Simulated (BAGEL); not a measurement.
# UHF/3-21G (density fitting with qzvpp-jkfit) run of Si2H5 (SMILES [SiH2][SiH3])

Aim: the energy change on altering one bond length of Si2H5 at UHF/3-21G (density fitting with qzvpp-jkfit), from 2 runs. 

Program for the calculation: BAGEL 1.2.2.

## Step 1: Starting point

The species is Si2H5 (7 atoms), meant as a doublet with charge 0. SMILES: `[SiH2][SiH3]`. The shape is that of a PBE0-D4/def2-TZVP optimisation.

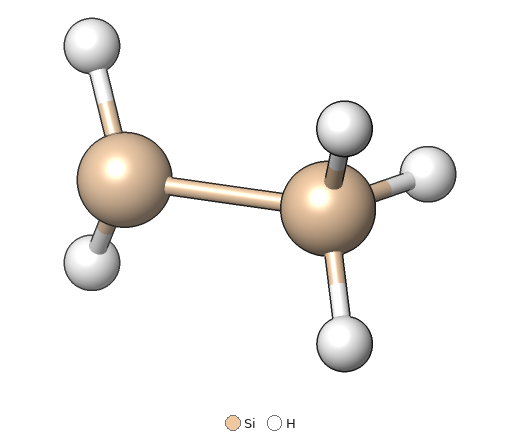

Viewed from a chosen angle; silicon light orange, hydrogen white.

## Step 2: The energy at UHF/3-21G (density fitting with qzvpp-jkfit)

Input file input.json:

```json
{ "bagel" : [

{
  "title" : "molecule",
  "basis" : "3-21g",
  "df_basis" : "qzvpp-jkfit",
  "angstrom" : true,
  "geometry" : [
    { "atom" : "Si", "xyz" : [      -0.209600,      -1.361200,      -0.191100 ] },
    { "atom" : "Si", "xyz" : [       0.357900,       0.889200,      -0.062000 ] },
    { "atom" : "H", "xyz" : [      -0.002600,      -2.123900,       1.070300 ] },
    { "atom" : "H", "xyz" : [      -1.573600,      -1.624600,      -0.725600 ] },
    { "atom" : "H", "xyz" : [       0.210000,       1.502800,      -1.408000 ] },
    { "atom" : "H", "xyz" : [      -0.495800,       1.643100,       0.898600 ] },
    { "atom" : "H", "xyz" : [       1.774900,       1.006800,       0.372200 ] }
  ]
},

{
  "title" : "uhf",
  "nopen" : 1
},

{
  "title" : "print",
  "file" : "orbitals.molden",
  "orbitals" : true
}

]}
```

The run is started by

```
$ BAGEL_NUM_THREADS=1 BAGEL input.json > input.out
```

Log:

```text
* using 1 threads per process

  ===============================================================
  ===============================================================

  *** Geometry ***

  { "atom" : "Si", "xyz" : [     -0.396087,     -2.572295,     -0.361127 ] },
  { "atom" : "Si", "xyz" : [      0.676333,      1.680344,     -0.117163 ] },
  { "atom" : "H", "xyz" : [     -0.004913,     -4.013589,      2.022574 ] },
  { "atom" : "H", "xyz" : [     -2.973673,     -3.070049,     -1.371185 ] },
  { "atom" : "H", "xyz" : [      0.396842,      2.839880,     -2.660734 ] },
  { "atom" : "H", "xyz" : [     -0.936926,      3.105009,      1.698108 ] },
  { "atom" : "H", "xyz" : [      3.354075,      1.902576,      0.703356 ] },

  Number of auxiliary basis functions:      346

  Since a DF basis is specified, we compute 2- and 3-index integrals:
    o Being stored without compression. Storage requirement is 0.004 GB

  Number of basis functions:       36
  Number of electrons      :       33

    * METHOD: MOLECULE                             0.06

  *** Open-shell HF ***

  === Nuclear Repulsion ===
    82.7973840228

      * DIIS with orbital gradients will be used.

  === UHF iteration (3-21g) ===
      0       -577.60872699          0.01806769           0.02
      1       -577.63492089          0.00514490           0.02
      2       -577.63722930          0.00160074           0.02
      3       -577.63770486          0.00047121           0.02
      4       -577.63780747          0.00016577           0.02
      5       -577.63784447          0.00003318           0.02
      6       -577.63785180          0.00001178           0.02
      7       -577.63785327          0.00000677           0.02
      8       -577.63785376          0.00000332           0.02
      9       -577.63785385          0.00000104           0.02
     10       -577.63785386          0.00000033           0.02
     11       -577.63785386          0.00000010           0.02
     12       -577.63785386          0.00000004           0.02
     13       -577.63785386          0.00000002           0.02
     14       -577.63785386          0.00000001           0.02
     15       -577.63785386          0.00000000           0.02
    * SCF iteration converged.

    * S^2 (UHF) is 0.7581

    * Permanent dipole moment:
           (   -0.049882,    -0.008357,     0.041170) a.u.

    * METHOD: UHF                                  0.32

    * METHOD: PRINT                                0.00

  ===============================================================
```

It took 0.5 s on 1 thread of Arm Neoverse V2, shared host.

## Step 3: The distorted shape at the same level

Input file input.json:

```json
{ "bagel" : [

{
  "title" : "molecule",
  "basis" : "3-21g",
  "df_basis" : "qzvpp-jkfit",
  "angstrom" : true,
  "geometry" : [
    { "atom" : "Si", "xyz" : [   -0.634702,   -1.396480,   -0.321361 ] },
    { "atom" : "Si", "xyz" : [   -0.067202,    0.853920,   -0.192261 ] },
    { "atom" : "H", "xyz" : [   -0.427702,   -2.159180,    0.940039 ] },
    { "atom" : "H", "xyz" : [   -1.998702,   -1.659880,   -0.855861 ] },
    { "atom" : "H", "xyz" : [   -0.215102,    1.467520,   -1.538261 ] },
    { "atom" : "H", "xyz" : [   -0.920902,    1.607820,    0.768339 ] },
    { "atom" : "H", "xyz" : [    1.774900,    1.006800,    0.372200 ] }
  ]
},
{ "title" : "uhf", "nopen" : 1 },
{ "title" : "print", "file" : "orbitals.molden", "orbitals" : true }

]}
```

The run is started by

```
$ BAGEL_NUM_THREADS=1 BAGEL input.json > input.out
```

Log:

```text
* using 1 threads per process

  ===============================================================
  ===============================================================

  *** Geometry ***

  { "atom" : "Si", "xyz" : [     -1.199413,     -2.638965,     -0.607284 ] },
  { "atom" : "Si", "xyz" : [     -0.126993,      1.613675,     -0.363321 ] },
  { "atom" : "H", "xyz" : [     -0.808240,     -4.080259,      1.776416 ] },
  { "atom" : "H", "xyz" : [     -3.776999,     -3.136719,     -1.617343 ] },
  { "atom" : "H", "xyz" : [     -0.406484,      2.773211,     -2.906892 ] },
  { "atom" : "H", "xyz" : [     -1.740253,      3.038339,      1.451950 ] },
  { "atom" : "H", "xyz" : [      3.354075,      1.902576,      0.703356 ] },

  Number of auxiliary basis functions:      346

  Since a DF basis is specified, we compute 2- and 3-index integrals:
    o Being stored without compression. Storage requirement is 0.004 GB

  Number of basis functions:       36
  Number of electrons      :       33

    * METHOD: MOLECULE                             0.06

  *** Open-shell HF ***

  === Nuclear Repulsion ===
    81.3445986031

      * DIIS with orbital gradients will be used.

  === UHF iteration (3-21g) ===
      0       -577.56980040          0.01818589           0.02
      1       -577.59726205          0.00542270           0.02
      2       -577.59974831          0.00168129           0.02
      3       -577.60024097          0.00056143           0.02
      4       -577.60035573          0.00019991           0.02
      5       -577.60039997          0.00003710           0.02
      6       -577.60040676          0.00001438           0.02
      7       -577.60040866          0.00000784           0.02
      8       -577.60040923          0.00000467           0.02
      9       -577.60040940          0.00000146           0.02
     10       -577.60040941          0.00000041           0.02
     11       -577.60040941          0.00000022           0.02
     12       -577.60040942          0.00000014           0.02
     13       -577.60040942          0.00000010           0.02
     14       -577.60040942          0.00000008           0.02
     15       -577.60040942          0.00000004           0.02
     16       -577.60040942          0.00000002           0.02
     17       -577.60040942          0.00000001           0.02
     18       -577.60040942          0.00000001           0.02
    * SCF iteration converged.

    * S^2 (UHF) is 0.7583

    * Permanent dipole moment:
           (    0.202484,     0.069088,     0.115183) a.u.

    * METHOD: UHF                                  0.37

    * METHOD: PRINT                                0.00

  ===============================================================
```

It took 0.56 s on 1 thread of Arm Neoverse V2, shared host.

## Step 4: Outcome

Level: UHF/3-21G (density fitting with qzvpp-jkfit).

| quantity | value |
| --- | --- |
| first shape: total energy | -577.63785 Eh |
| first shape: dipole moment | 0.17 D |
| first shape: ⟨S²⟩ | 0.758 |
| distorted shape: total energy | -577.60041 Eh |
| distorted shape: dipole moment | 0.62 D |
| distorted shape: ⟨S²⟩ | 0.758 |
| energy change with the Si2–H7 bond stretched from 1.487 to 1.933 Å | 1.019 eV |

In words: With the Si2–H7 bond stretched from 1.487 to 1.933 Å the energy rises by 1.02 eV (98 kJ/mol). The first shape isn't relaxed at this level, so the change isn't measured from a minimum.
